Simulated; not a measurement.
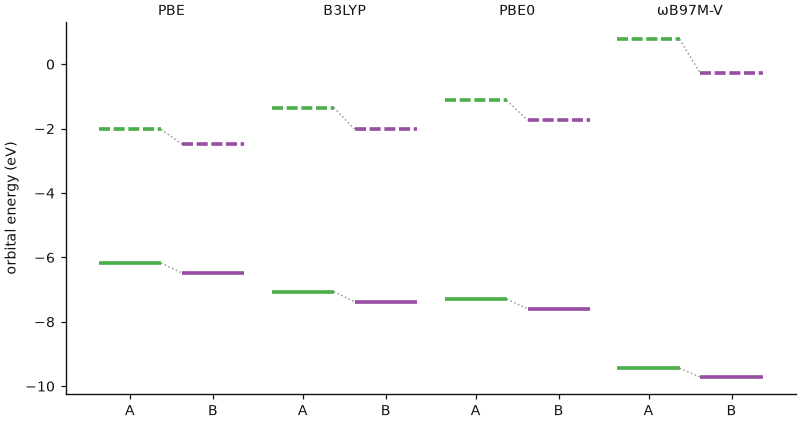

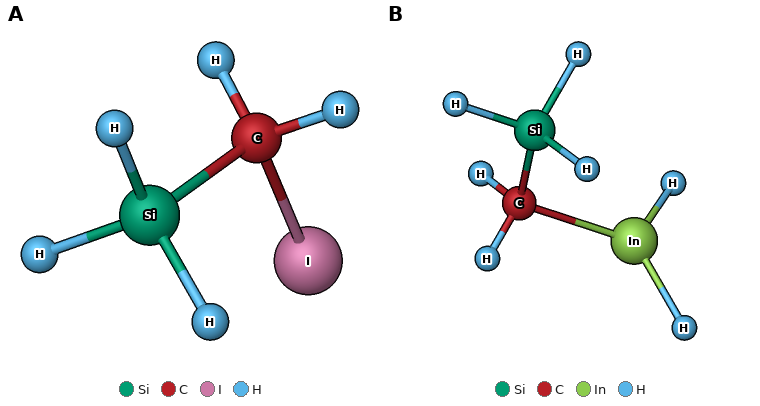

One change: A, CH₅ISi (SMILES [SiH3]CI), becomes B, CH₇InSi (SMILES [SiH3][CH2][InH2]). I on C is replaced by InH₂. HOMO (solid) and LUMO (dashed) computed in def2-TZVPP at PBE0-D4/def2-TZVP geometries, both minima by their frequencies, gas phase. Empty levels above zero depend strongly on the basis.

> What does the change do to HOMO and LUMO?

PBE: the HOMO falls by 0.31 eV, the LUMO falls by 0.46 eV, and the separation goes from 4.15 to 4.00 eV. B3LYP: the HOMO falls by 0.32 eV, the LUMO falls by 0.68 eV, and the separation goes from 5.71 to 5.36 eV. PBE0: the HOMO falls by 0.29 eV, the LUMO falls by 0.62 eV, and the separation goes from 6.18 to 5.85 eV. ωB97M-V: the HOMO falls by 0.27 eV, the LUMO falls by 1.06 eV, and the separation goes from 10.22 to 9.43 eV.

> Do the functionals agree on the effect?

They agree on the direction for both levels; the HOMO shift lies between −0.32 and −0.27 eV and the LUMO shift between −1.06 and −0.46 eV, while the separations themselves differ by up to 6.1 eV between functionals.

Caveats: core potentials past krypton; spin-orbit coupling is left out, and with In and I it can shift these values.
